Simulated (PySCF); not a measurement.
## Electronic structure of C$_{3}$H$_{10}$N$_{2}$OSi$_{2}$ (SMILES N#C[SiH2]CCN[SiH2]O) in real space

```yaml
atoms:
  - { symbol: N, position_ang: [-0.8747, 1.2556, 2.5878] }
  - { symbol: C, position_ang: [-1.2776, 0.5411, 1.7882] }
  - { symbol: Si, position_ang: [-1.9470, -0.6334, 0.5003] }
  - { symbol: C, position_ang: [-1.5168, 0.0426, -1.2269] }
  - { symbol: C, position_ang: [-0.0943, 0.5945, -1.2160] }
  - { symbol: N, position_ang: [0.7611, -0.2818, -0.4487] }
  - { symbol: Si, position_ang: [2.2321, 0.2590, 0.2868] }
  - { symbol: O, position_ang: [2.7985, -0.9515, 1.2090] }
  - { symbol: H, position_ang: [-1.3740, -1.9513, 0.7855] }
  - { symbol: H, position_ang: [-3.4045, -0.6446, 0.6903] }
  - { symbol: H, position_ang: [-1.5921, -0.7668, -1.9563] }
  - { symbol: H, position_ang: [-2.2151, 0.8167, -1.5458] }
  - { symbol: H, position_ang: [-0.0814, 1.5690, -0.7234] }
  - { symbol: H, position_ang: [0.2770, 0.7368, -2.2422] }
  - { symbol: H, position_ang: [0.7943, -1.2028, -0.8664] }
  - { symbol: H, position_ang: [1.8636, 1.4467, 1.0480] }
  - { symbol: H, position_ang: [3.3598, 0.4587, -0.6212] }
  - { symbol: H, position_ang: [2.2823, -1.2820, 1.9394] }
```

Geometry: GFN2-xTB.

Method: PBE0/pcSseg-1, SCF density, gas phase, non-relativistic (PySCF 2.14.0).

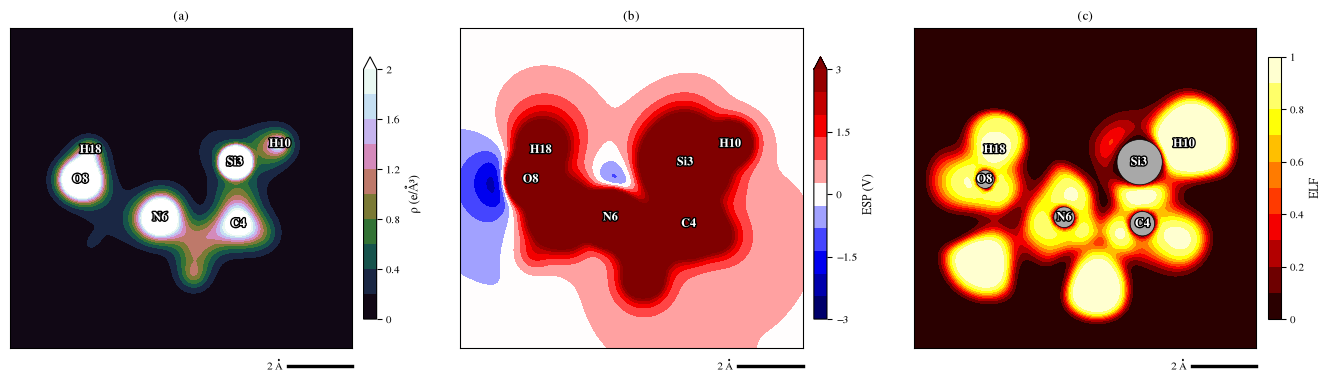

Figure 1. (a) total electron density; (b) electrostatic potential; (c) ELF on the plane of atoms C4, Si3 and H10. Grey discs cover the atomic cores in the ELF map.

Question: What do the fields say about this system?

Answer: The section cuts through Si, C, N, O and H sites. O–H (0.95 Å): ρ at the midpoint is about 3.7 e/Å³; the ELF climbs to about 1 towards the hydrogen, as it does in any bond to H; a covalent bond by its length. The ELF also peaks beside O8, away from the bonds: lone-pair regions. In this plane, outside the dense part of the molecule, the potential is most negative (−2.0 V) near O8.

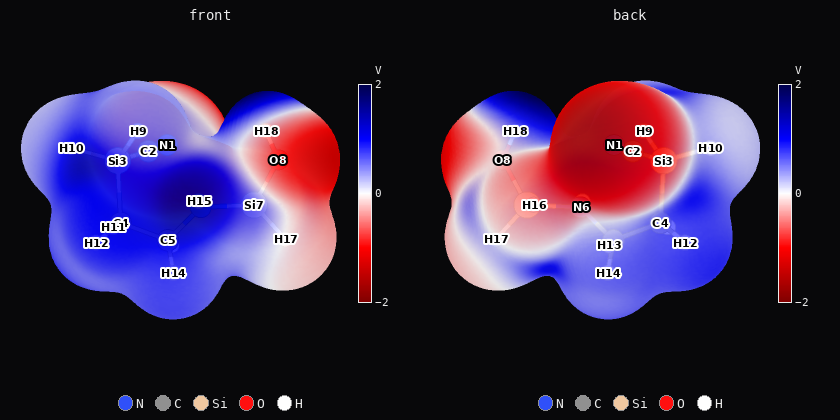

Figure 2. The electrostatic potential painted on the density surface at 0.001 e/bohr³, seen from the front and from behind; the colour scale runs from red (negative) to blue (positive).

Question: Where is the surface potential most negative and most positive?

Answer: The most negative region (about −1.6 V) lies over N1, the most positive (about +1.8 V) over H18. N1 is a likely acceptor of a hydrogen bond.

The PBE0/pcSseg-1 NMR shielding run behind this (18 atoms in its input) needed 44 s of wall time on one thread of Arm Neoverse V2, with a peak memory of 0.9 GiB. The host was shared with other jobs, which can slow a run.
